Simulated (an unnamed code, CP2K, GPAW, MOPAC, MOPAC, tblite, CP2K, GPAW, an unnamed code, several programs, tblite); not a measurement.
# BeS from cheap methods to r2SCAN

Aim: run BeS through methods of unlike cost and see what each gets.

Computed with MOPAC, tblite, CP2K, GPAW, the unnamed code (versions at each run) (no spin polarisation, static lattice; gaps from single points on the cell relaxed beforehand with r²SCAN, unless a step's input says otherwise).

### Step 1. The system as given

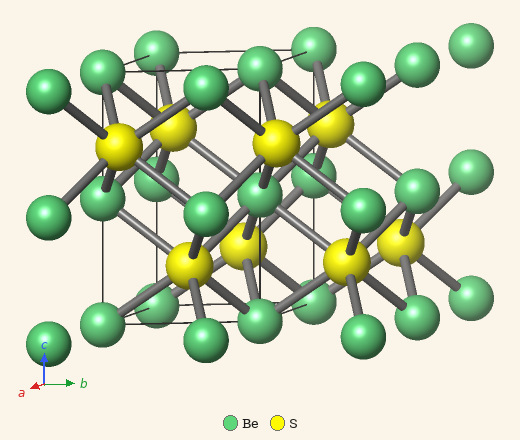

The starting structure, seen slightly off an axis (beryllium green, sulfur yellow). 2×2×1 cells are drawn. Atoms on the faces are drawn again on the opposite ones.

As a file:

```cif
data_structure
_symmetry_space_group_name_H-M 'P6_3/mmc'
_symmetry_Int_Tables_number 194
_cell_length_a 3.3002
_cell_length_b 3.3002
_cell_length_c 5.2552
_cell_angle_alpha 90.000
_cell_angle_beta 90.000
_cell_angle_gamma 120.000
_cell_volume 49.57
loop_
_atom_site_label
_atom_site_type_symbol
_atom_site_symmetry_multiplicity
_atom_site_Wyckoff_symbol
_atom_site_fract_x
_atom_site_fract_y
_atom_site_fract_z
_atom_site_occupancy
Be1 Be 2 a 0.00000 0.00000 0.00000 1
S1 S 2 c 0.33333 0.66667 0.25000 1
```

The structure type (NiAs) is imposed and need not be the compound's stable one.

### Step 2. PM6 (semi-empirical, MOPAC 23.2.5)

The gap of PM6 and PM7 is a difference of Hartree-Fock-like orbital energies, with no screening; it often comes out too large, and it hangs on the parameters.

Contents of run.mop:

```
PM6 1SCF GRADIENTS AUX(PRECISION=6) THREADS=1
crystal as a cluster of 3x3x2 conventional cells

Be 0.000000 1 0.000000 1 0.000000 1
Be 0.000000 1 0.000000 1 2.627611 1
S -0.000000 1 1.905392 1 1.313806 1
S 1.650118 1 0.952696 1 3.941417 1
Be 0.000000 1 0.000000 1 5.255222 1
Be 0.000000 1 0.000000 1 7.882833 1
S -0.000000 1 1.905392 1 6.569028 1
S 1.650118 1 0.952696 1 9.196639 1
Be -1.650118 1 2.858088 1 0.000000 1
Be -1.650118 1 2.858088 1 2.627611 1
S -1.650118 1 4.763480 1 1.313806 1
S 0.000000 1 3.810784 1 3.941417 1
Be -1.650118 1 2.858088 1 5.255222 1
Be -1.650118 1 2.858088 1 7.882833 1
S -1.650118 1 4.763480 1 6.569028 1
S 0.000000 1 3.810784 1 9.196639 1
Be -3.300236 1 5.716176 1 0.000000 1
Be -3.300236 1 5.716176 1 2.627611 1
S -3.300236 1 7.621568 1 1.313806 1
S -1.650118 1 6.668872 1 3.941417 1
Be -3.300236 1 5.716176 1 5.255222 1
Be -3.300236 1 5.716176 1 7.882833 1
S -3.300236 1 7.621568 1 6.569028 1
S -1.650118 1 6.668872 1 9.196639 1
Be 3.300236 1 0.000000 1 0.000000 1
Be 3.300236 1 0.000000 1 2.627611 1
S 3.300236 1 1.905392 1 1.313806 1
S 4.950354 1 0.952696 1 3.941417 1
Be 3.300236 1 0.000000 1 5.255222 1
Be 3.300236 1 0.000000 1 7.882833 1
S 3.300236 1 1.905392 1 6.569028 1
S 4.950354 1 0.952696 1 9.196639 1
Be 1.650118 1 2.858088 1 0.000000 1
Be 1.650118 1 2.858088 1 2.627611 1
S 1.650118 1 4.763480 1 1.313806 1
S 3.300236 1 3.810784 1 3.941417 1
Be 1.650118 1 2.858088 1 5.255222 1
Be 1.650118 1 2.858088 1 7.882833 1
S 1.650118 1 4.763480 1 6.569028 1
S 3.300236 1 3.810784 1 9.196639 1
Be 0.000000 1 5.716176 1 0.000000 1
Be 0.000000 1 5.716176 1 2.627611 1
S -0.000000 1 7.621568 1 1.313806 1
S 1.650118 1 6.668872 1 3.941417 1
Be 0.000000 1 5.716176 1 5.255222 1
Be 0.000000 1 5.716176 1 7.882833 1
S -0.000000 1 7.621568 1 6.569028 1
S 1.650118 1 6.668872 1 9.196639 1
Be 6.600472 1 0.000000 1 0.000000 1
Be 6.600472 1 0.000000 1 2.627611 1
S 6.600472 1 1.905392 1 1.313806 1
S 8.250590 1 0.952696 1 3.941417 1
Be 6.600472 1 0.000000 1 5.255222 1
Be 6.600472 1 0.000000 1 7.882833 1
S 6.600472 1 1.905392 1 6.569028 1
S 8.250590 1 0.952696 1 9.196639 1
Be 4.950354 1 2.858088 1 0.000000 1
Be 4.950354 1 2.858088 1 2.627611 1
S 4.950354 1 4.763480 1 1.313806 1
S 6.600472 1 3.810784 1 3.941417 1
Be 4.950354 1 2.858088 1 5.255222 1
Be 4.950354 1 2.858088 1 7.882833 1
S 4.950354 1 4.763480 1 6.569028 1
S 6.600472 1 3.810784 1 9.196639 1
Be 3.300236 1 5.716176 1 0.000000 1
Be 3.300236 1 5.716176 1 2.627611 1
S 3.300236 1 7.621568 1 1.313806 1
S 4.950354 1 6.668872 1 3.941417 1
Be 3.300236 1 5.716176 1 5.255222 1
Be 3.300236 1 5.716176 1 7.882833 1
S 3.300236 1 7.621568 1 6.569028 1
S 4.950354 1 6.668872 1 9.196639 1
Tv 9.900708 1 0.000000 1 0.000000 1
Tv -4.950354 1 8.574265 1 0.000000 1
Tv 0.000000 1 0.000000 1 10.510444 1
```

The run is started by

```console
> mopac run.mop
```

The program printed, cut to the lines that bear on the results:

```text
[...]
           Empirical Formula: Be36 S36  =    72 atoms
[...]
     SCF FIELD WAS ACHIEVED
[...]
                                                       MOPAC v23.2.5 Linux
          FINAL HEAT OF FORMATION =      -1448.75053 KCAL/MOL =   -6061.57220 KJ/MOL
          H.o.F. per unit cell    =        -40.24307 KCAL, for 36 unit cells, unit cell = Be1 S1
          GRADIENT NORM           =         58.26540          =       6.86664 PER ATOM
          IONIZATION POTENTIAL    =          6.805706 EV
          HOMO LUMO ENERGIES (EV) =         -6.806  0.709
          NO. OF FILLED LEVELS    =        144
          MOLECULAR WEIGHT        =       1478.5985         POINT GROUP:  C1
          VOLUME OF UNIT CELL     =        892.245 CUBIC ANGSTROMS
          DENSITY                 =          2.752 GRAMS/CC
                              A   =          9.901 ANGSTROMS
                              B   =          9.901 ANGSTROMS
                              C   =         10.510 ANGSTROMS
[...]
                             CARTESIAN COORDINATES
   1   Be        0.000000000     0.000000000     0.000000000
   2   Be        0.000000000     0.000000000     2.627611000
   3    S       -0.000000000     1.905392000     1.313806000
   4    S        1.650118000     0.952696000     3.941417000
   5   Be        0.000000000     0.000000000     5.255222000
   6   Be        0.000000000     0.000000000     7.882833000
   7    S       -0.000000000     1.905392000     6.569028000
   8    S        1.650118000     0.952696000     9.196639000
   9   Be       -1.650118000     2.858088000     0.000000000
  10   Be       -1.650118000     2.858088000     2.627611000
  11    S       -1.650118000     4.763480000     1.313806000
  12    S        0.000000000     3.810784000     3.941417000
  13   Be       -1.650118000     2.858088000     5.255222000
[...]
 * JOB ENDED NORMALLY *
[...]
```

Hardware: 1 thread of Arm Neoverse V1, shared host.

Gap 7.51 eV. The 72 atoms of the cluster fold only a few k-points onto the zone centre, so gap and energy may not be converged in the cluster's size.

### Step 3. GFN1-xTB (tight binding, tblite 0.8.0)

Contents of run.py:

```python
import json
from ase import Atoms
from ase.build import make_supercell
from ase.units import Bohr, GPa, Hartree
from tblite.interface import Calculator

atoms = Atoms(['Be', 'Be', 'S', 'S'],
              cell=[[3.300236, 0.0, 0.0], [-1.650118, 2.858088, 0.0], [0.0, 0.0, 5.255222]],
              scaled_positions=[[0.0, -0.0, -0.0], [-0.0, -0.0, 0.5], [0.333333, 0.666667, 0.25], [0.666667, 0.333333, 0.75]],
              pbc=True)
cluster = make_supercell(atoms, [[3, 0, 0], [0, 3, 0], [0, 0, 2]])
calc = Calculator('GFN1-xTB', cluster.numbers, cluster.positions / Bohr, lattice=cluster.cell[:] / Bohr, periodic=cluster.pbc)
calc.set('temperature', 0.02 / Hartree)
calc.set('max-iter', 150)
res = calc.singlepoint()
levels = res.get('orbital-energies') * Hartree
nv = round(res.get('orbital-occupations').sum() / 2)
cells = len(cluster) // len(atoms)
out = {'energy_per_cell': res.get('energy') * Hartree / cells, 'homo': levels[nv - 1], 'lumo': levels[nv],
       'stress': (-res.get('virial') * Hartree / cluster.get_volume() / GPa).tolist(), 'charges': res.get('charges')[:len(atoms)].tolist(), 'electrons': 2 * nv / cells}
json.dump(out, open('results.json', 'w'))
for key, value in out.items():
    print(key, value)
```

The run is started by

```console
> python run.py
```

The program printed:

```text
------------------------------------------------------------
  cycle        total energy    energy error   density error
------------------------------------------------------------
      1     -159.7126155486  -1.5938662E+02   9.5017787E-01
      2     -163.2504786655  -3.5378631E+00   5.4394850E-01
      3     -163.3122777181  -6.1799053E-02   2.6345119E-01
      4     -163.3268063418  -1.4528624E-02   4.9801217E-03
      5     -163.3271775342  -3.7119243E-04   4.1939540E-04
      6     -163.3271771840   3.5022379E-07   2.3239099E-04
      7     -163.3271781125  -9.2852289E-07   1.3853080E-05
------------------------------------------------------------

energy_per_cell -246.90882732726044
homo -12.80706885594452
lumo -11.467224455915675
stress [[6.664860711779284, -0.0014358313723903165, -4.216159412199873e-06], [-0.0014358313723903955, 6.663216290590938, -4.21215238669217e-06], [-4.216159411788968e-06, -4.212152386451714e-06, 3.9264289059551944]]
charges [0.312852876802455, 0.3128806207893362, -0.31285284322948675, -0.31283746541995217]
electrons 16.0
```

Hardware: 1 thread of Arm Neoverse V1, shared host.

Gap 1.34 eV; pressure 5.8 GPa. The 72 atoms of the cluster fold only a few k-points onto the zone centre, so gap and energy may not be converged in the cluster's size.

Further single points at scaled volumes (the reference cell, shape and fractional coordinates held; logs not shown):

```
volume (Å³/atom)  energy (meV/atom, from the lowest)
           10.91                               157.5
           11.65                                57.1
           12.39                                 8.9
           13.14                                 0.0
           13.88                                21.2
```

A third-order Birch-Murnaghan fit gives V₀ = 12.95 Å³ an atom and B₀ = 120 GPa, with shape and fractional coordinates held.

### Step 4. PBE/single-zeta (small basis, GPAW 26.7.0)

A small atomic basis brings errors of its own in gap and pressure, and the grid adds noise to the pressure.

Contents of run.py:

```python
import json
from ase import Atoms
from gpaw import GPAW, PW, FermiDirac

atoms = Atoms(['Be', 'Be', 'S', 'S'],
              cell=[[3.300236, 0.0, 0.0], [-1.650118, 2.858088, 0.0], [0.0, 0.0, 5.255222]],
              scaled_positions=[[0.0, -0.0, -0.0], [-0.0, -0.0, 0.5], [0.333333, 0.666667, 0.25], [0.666667, 0.333333, 0.75]],
              pbc=True)
calc = GPAW(mode='lcao', basis='sz(dzp)', h=0.2, xc='PBE', kpts={'size': (6, 6, 4), 'gamma': True},
            occupations=FermiDirac(0.02), maxiter=100, legacy_gpaw=True, txt='gpaw.txt')
atoms.calc = calc
res = {'energy': atoms.get_potential_energy(force_consistent=True)}
res['electrons'] = calc.get_number_of_electrons()
res['k'] = calc.get_ibz_k_points().tolist()
res['levels'] = [calc.get_eigenvalues(kpt=i).tolist() for i in range(len(res['k']))]
points = [[0.0, 0.0, 0.0], [0.5, 0.0, 0.0], [0.333333, 0.333333, 0.0], [0.0, 0.0, 0.5], [0.5, 0.0, 0.5], [0.333333, 0.333333, 0.5]]
bands = calc.fixed_density(kpts=points, symmetry='off', txt='bands.txt')
res['points'] = [bands.get_eigenvalues(kpt=i).tolist() for i in range(len(points))]
json.dump(res, open('results.json', 'w'))
print('free energy (eV):', round(res['energy'], 5))
```

The run is started by

```console
> python run.py
```

The program printed, cut to the lines that bear on the results:

```text
[...]
    cutoffs:
[...]
  Total Charge: 0.000000
[...]
Number of atoms: 4
[...]
Number of bands in calculation: 10
Number of valence electrons: 16
[...]
iter:   1    -9.901440        c
[...]
iter:   7    -6.611751c       c -4.37c
Converged after 7 iterations.
Dipole moment: (-0.411263, -0.712328, -0.821378) |e|*Ang
Energy contributions relative to reference atoms: (reference = -22511.609742)
Kinetic:       +152.106210
Potential:     -125.114401
External:        +0.000000
XC:             -33.726343
Entropy (-ST):   -0.000755
Local:           +0.123160
SIC:             +0.000000
--------------------------
Free energy:     -6.612128
Extrapolated:    -6.611751
[...]
 Kpt  Band  Eigenvalues  Occupancy
  0     6      9.59513    1.99905
  0     7      9.99980    0.00001
  0     8     13.40534    0.00000
  0     9     21.12306    0.00000
  1     6      9.47192    2.00000
  1     7      9.47284    2.00000
  1     8     14.62123    0.00000
  1     9     19.11704    0.00000
Fermi level: 9.74824
No gap
No difference between direct/indirect transitions
free energy (eV): -6.61213
```

It took 12 s on 1 thread of Arm Neoverse V1, shared host; peak memory 0.14 GiB.

No gap.

### Step 5. PBE/SZV (small basis, CP2K 2026.2)

Contents of run.inp:

```
&GLOBAL
 PROJECT run
 RUN_TYPE ENERGY_FORCE
 PRINT_LEVEL LOW
&END GLOBAL
&FORCE_EVAL
 METHOD QS
 STRESS_TENSOR ANALYTICAL
 &DFT
  BASIS_SET_FILE_NAME BASIS_MOLOPT
  POTENTIAL_FILE_NAME GTH_POTENTIALS
  &QS
   EXTRAPOLATION USE_GUESS
  &END QS
  &MGRID
   CUTOFF 350
   REL_CUTOFF 50
  &END MGRID
  &XC
   &XC_FUNCTIONAL PBE
   &END XC_FUNCTIONAL
  &END XC
  &KPOINTS
   SCHEME MONKHORST-PACK 5 5 5
   SYMMETRY F
   FULL_GRID F
  &END KPOINTS
  &SCF
   ADDED_MOS 10
   EPS_SCF 1e-6
   MAX_SCF 80
   &DIAGONALIZATION
   &END DIAGONALIZATION
   &MIXING
    METHOD BROYDEN_MIXING
    ALPHA 0.3
   &END MIXING
   &SMEAR
    METHOD FERMI_DIRAC
    ELECTRONIC_TEMPERATURE [K] 232
   &END SMEAR
   &PRINT
    &ITERATION_INFO
    &END ITERATION_INFO
   &END PRINT
  &END SCF
  &PRINT
   &BAND_STRUCTURE
    FILE_NAME bands.bs
    ADDED_MOS 6
    &KPOINT_SET
     UNITS B_VECTOR
     SPECIAL_POINT 0.00000000 0.00000000 0.00000000
     NPOINTS 0
    &END KPOINT_SET
    &KPOINT_SET
     UNITS B_VECTOR
     SPECIAL_POINT 0.50000000 0.00000000 0.00000000
     NPOINTS 0
    &END KPOINT_SET
    &KPOINT_SET
     UNITS B_VECTOR
     SPECIAL_POINT 0.33333333 0.33333333 0.00000000
     NPOINTS 0
    &END KPOINT_SET
    &KPOINT_SET
     UNITS B_VECTOR
     SPECIAL_POINT 0.00000000 0.00000000 0.50000000
     NPOINTS 0
    &END KPOINT_SET
    &KPOINT_SET
     UNITS B_VECTOR
     SPECIAL_POINT 0.50000000 0.00000000 0.50000000
     NPOINTS 0
    &END KPOINT_SET
    &KPOINT_SET
     UNITS B_VECTOR
     SPECIAL_POINT 0.33333333 0.33333333 0.50000000
     NPOINTS 0
    &END KPOINT_SET
    &KPOINT_SET
     UNITS B_VECTOR
     SPECIAL_POINT 0.25000000 0.00000000 0.00000000
     NPOINTS 0
    &END KPOINT_SET
    &KPOINT_SET
     UNITS B_VECTOR
     SPECIAL_POINT 0.00000000 0.25000000 0.00000000
     NPOINTS 0
    &END KPOINT_SET
    &KPOINT_SET
     UNITS B_VECTOR
     SPECIAL_POINT 0.00000000 0.00000000 0.25000000
     NPOINTS 0
    &END KPOINT_SET
    &KPOINT_SET
     UNITS B_VECTOR
     SPECIAL_POINT 0.25000000 0.25000000 0.00000000
     NPOINTS 0
    &END KPOINT_SET
    &KPOINT_SET
     UNITS B_VECTOR
     SPECIAL_POINT 0.25000000 0.00000000 0.25000000
     NPOINTS 0
    &END KPOINT_SET
    &KPOINT_SET
     UNITS B_VECTOR
     SPECIAL_POINT 0.00000000 0.25000000 0.25000000
     NPOINTS 0
    &END KPOINT_SET
    &KPOINT_SET
     UNITS B_VECTOR
     SPECIAL_POINT 0.25000000 0.25000000 0.25000000
     NPOINTS 0
    &END KPOINT_SET
   &END BAND_STRUCTURE
  &END PRINT
 &END DFT
 &SUBSYS
  &CELL
   A 3.30023596 0.00000000 0.00000000
   B -1.65011798 2.85808818 0.00000000
   C 0.00000000 0.00000000 5.25522211
  &END CELL
  &COORD
   SCALED
   Be 0.00000000 -0.00000000 -0.00000000
   Be -0.00000000 -0.00000000 0.50000000
   S 0.33333333 0.66666667 0.25000000
   S 0.66666667 0.33333333 0.75000000
  &END COORD
  &KIND Be
   BASIS_SET SZV-MOLOPT-SR-GTH
   POTENTIAL GTH-PBE
  &END KIND
  &KIND S
   BASIS_SET SZV-MOLOPT-SR-GTH
   POTENTIAL GTH-PBE
  &END KIND
 &END SUBSYS
 &PRINT
  &STRESS_TENSOR
  &END STRESS_TENSOR
  &FORCES
  &END FORCES
 &END PRINT
&END FORCE_EVAL
```

The run is started by

```console
> cp2k.psmp -i run.inp
```

The program printed, cut to the lines that bear on the results:

```text
[...]
 CP2K| version string:                                       CP2K version 2026.2
[...]
                             - Atoms:                                          4
[...]
                             - Spherical basis functions:                     12
[...]
 Number of electrons:                                                         20
[...]
  *** SCF run converged in    10 steps ***
[...]
  Overlap energy of the core charge distribution:               0.00000000000001
  Self energy of the core charge distribution:                -76.13459435127965
  Core Hamiltonian energy:                                     15.34843450080716
  Hartree energy:                                              22.70433504063132
  Exchange-correlation energy:                                -10.80584887350560
  Electronic entropic energy:                                  -0.00003271842183
  Fermi energy:                                                 0.42053785552530
  Total energy:                                               -48.88770640175778
  Total energy (extrapolated to T->0):                        -48.88769004254686
[...]
 ENERGY| Total FORCE_EVAL ( QS ) energy [hartree]            -48.887706274369108
[...]
```

Hardware: 2 threads of Arm Neoverse V1, shared host.

No gap; pressure 30.0 GPa.

Further single points at scaled volumes (the reference cell, shape and fractional coordinates held; logs not shown):

```
volume (Å³/atom)  energy (meV/atom, from the lowest)
           10.91                               563.5
           11.65                               367.7
           12.39                               206.5
           13.14                                90.5
           13.88                                 0.0
```

The lowest point lies at the end of the range, so no fit is made.

(Part 1 of 3 ends here.)
